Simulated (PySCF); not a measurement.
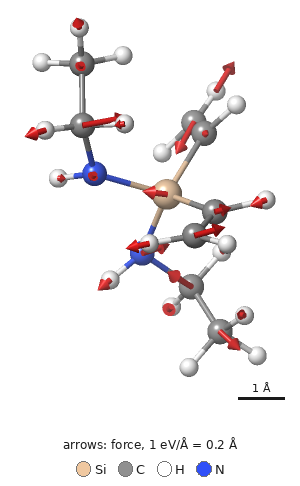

Starting geometry of C8H18N2Si with the computed forces as red arrows. Style: ball-and-stick. Shown from a free direction.

The start comes from GFN2-xTB. Its atoms were then displaced at random by about 0.03 Å.

Method: PBE0-D3(BJ)/def2-SVP geometry optimisation, gas phase (PySCF). 

What follows when this structure is relaxed?

It isn't relaxed: the largest force vector, on a C atom, is 5.20 eV/Å. The final displacements have little in common with the starting forces (cosine between the two patterns 0.24). The atom that moves furthest after the best rigid fit is an H atom (0.30 Å). By element the largest moves are H 0.30 Å, C 0.18 Å, N 0.14 Å, Si 0.09 Å. Some distances before and after: C–H 0.997 → 1.096 Å, C–N 1.527 → 1.447 Å, C–H 1.177 → 1.099 Å, N–Si 1.815 → 1.738 Å. Among the angles between lasting bonds that change: Si–N–C 115.9° → 125.8°, H–C–H 100.0° → 108.3°, C–C–H 118.6° → 111.0°. The energy falls by 1.332 eV in 9 geometry steps. The run took 3.5 min on 2 threads of Intel(R) Xeon(R) CPU @ 2.60GHz (shared host).
